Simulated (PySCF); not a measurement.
Run report: C5H13NSi, excited-state calculation

System: C5H13NSi.
Method: TDDFT PBE0/def2-SVPD, vertical, gas phase, core orbitals frozen in the response (PySCF 2.14.0).

The geometry comes from this level: GFN2-xTB.

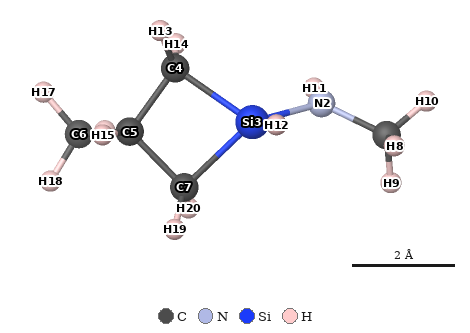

Fig. 1: The structure as given in the input (ball-and-stick view, seen at a tilt; atoms are numbered from 1 in the order of the input).

**The input**
```
{"job": {"kind": "uv", "xc": "PBE0", "basis": "def2-SVPD", "nstates": 6, "ntriplets": 2}, "charge": 0, "multiplicity": 1}
C      3.268970    -0.655898     0.347289
N      2.073344    -0.491193    -0.440878
Si     0.812388     0.602800    -0.045131
C     -0.585486     0.680482    -1.330472
C     -1.648092     0.595679    -0.215628
C     -2.795143    -0.355685    -0.509212
C     -0.754084     0.167503     0.969431
H      3.532764     0.305029     0.781214
H      3.141394    -1.376780     1.162512
H      4.092930    -0.991839    -0.285045
H      1.839192    -1.332777    -0.945621
H      1.460422     1.858702     0.335105
H     -0.667634     1.572344    -1.944522
H     -0.636744    -0.178096    -1.997119
H     -2.051834     1.592783    -0.023707
H     -2.416024    -1.357314    -0.706888
H     -3.355267    -0.022769    -1.381643
H     -3.477993    -0.406399     0.337783
H     -0.969052     0.700805     1.892837
H     -0.869199    -0.896699     1.177265
```

The first line tells a small driver script what to run in PySCF; the rest is the geometry in Å.

Machine: 1 CPU thread, shared host.

Launched with:
```bash
OMP_NUM_THREADS=1 python <driver script> task.json out
```

**Log**
```
coarse grid: 16176 points
cycle   1  E = -541.7786232120  dE =  5.997e-01  |g| = 5.304e-01  |ddm| = 6.136e+00
cycle   2  E = -541.7443621281  dE =  3.426e-02  |g| = 6.495e-01  |ddm| = 1.752e+00
cycle   3  E = -541.8529676365  dE = -1.086e-01  |g| = 5.398e-02  |ddm| = 9.284e-01
cycle   4  E = -541.8535561300  dE = -5.885e-04  |g| = 2.360e-02  |ddm| = 1.196e-01
cycle   5  E = -541.8536815141  dE = -1.254e-04  |g| = 5.369e-03  |ddm| = 3.468e-02
cycle   6  E = -541.8536874463  dE = -5.932e-06  |g| = 1.959e-03  |ddm| = 1.283e-02
final grid: 148800 points
cycle   7  E = -541.9235695856  dE = -4.393e-05  |g| = 9.696e-03  |ddm| = 1.587e-01
cycle   8  E = -541.9235551773  dE =  1.441e-05  |g| = 1.215e-02  |ddm| = 3.137e-02
cycle   9  E = -541.9235946475  dE = -3.947e-05  |g| = 7.886e-04  |ddm| = 1.724e-02
cycle  10  E = -541.9235947967  dE = -1.491e-07  |g| = 2.212e-04  |ddm| = 1.551e-03
cycle  11  E = -541.9235948075  dE = -1.088e-08  |g| = 7.705e-05  |ddm| = 4.037e-04
cycle  12  E = -541.9235948087  dE = -1.196e-09  |g| = 2.576e-05  |ddm| = 1.279e-04
cycle  13  E = -541.9235948089  dE = -1.480e-10  |g| = 3.320e-06  |ddm| = 4.747e-05
```

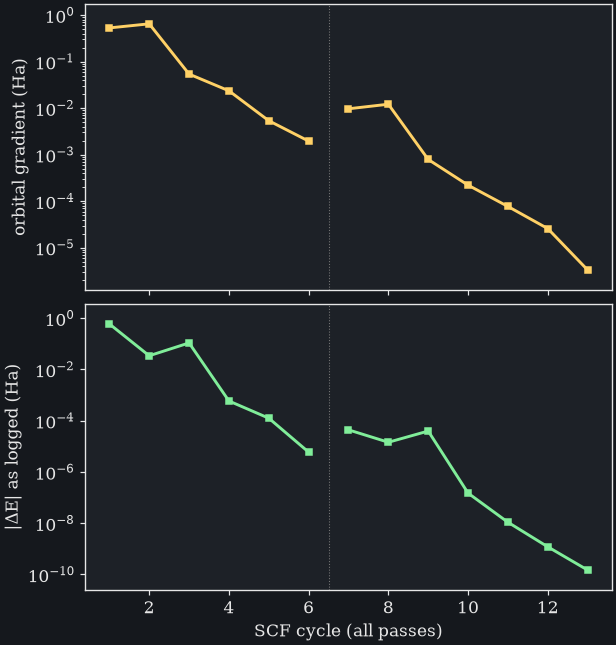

Fig. 2: Convergence of the self-consistent field: orbital gradient and size of the energy change against the SCF cycle. The dotted line marks the change from a coarse to the final integration grid. The first 6 cycles use a coarse grid, the final grid takes over at cycle 7, and the field converges after 13 cycles in all.

```
converged SCF energy = -541.9235948089

Static polarisability (au): isotropic 93.004, principal 81.132 84.033 113.848

Singlet excitations
state   eV       nm        f      main configurations
  1   5.8377    212.4   0.01864   H->L 0.95
  2   6.3251    196.0   0.01654   H->L+1 0.89
  3   6.7229    184.4   0.04411   H->L+2 0.61, H->L+3 0.27
  4   6.7889    182.6   0.02462   H->L+3 0.54, H->L+2 0.20, H->L+4 0.19
  5   6.9904    177.4   0.03147   H->L+4 0.74, H->L+3 0.12
  6   7.2579    170.8   0.00540   H-1->L 0.93

Triplet excitations (Tamm-Dancoff, eV): 5.5578 6.1004
```

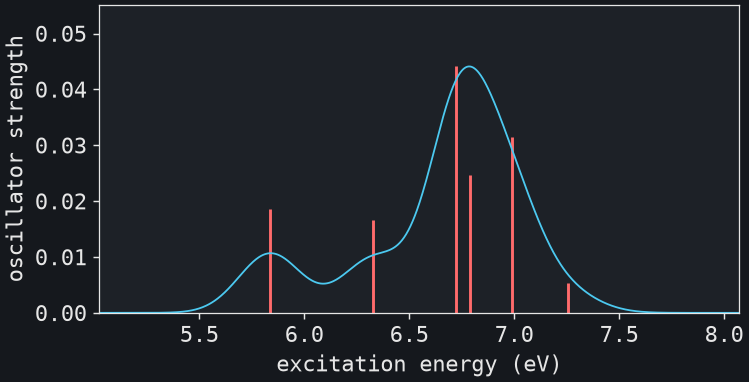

Fig. 3: Computed excitations as sticks (degenerate states added up, dark ones marked on the axis), with a Gaussian envelope of 0.35 eV full width at half maximum, scaled to the tallest. Of the 6 states the lowest lies at 5.84 eV (f = 0.019); the strongest line is at 6.72 eV, or 184 nm (f = 0.044).

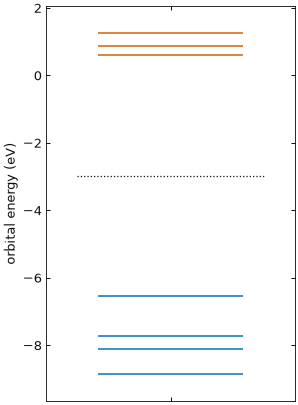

Fig. 4: Orbital energies near the frontier; the dotted line parts filled from empty levels, and levels within 0.02 eV of each other stand side by side. Highest filled −6.53 eV, lowest empty 0.60 eV, 7.13 eV apart.

**Summary**

- outcome: converged
- total energy: −541.923595 hartree
- HOMO: −6.53 eV
- LUMO: 0.60 eV
- dipole moment: 1.00 D
- mean polarisability: 93.00 a.u.
- lowest singlet excitation: 5.84 eV
- wall time: 76 s
- peak memory: 1 GiB

Hardware used: one thread of Arm Neoverse N1. The machine was shared with other jobs.
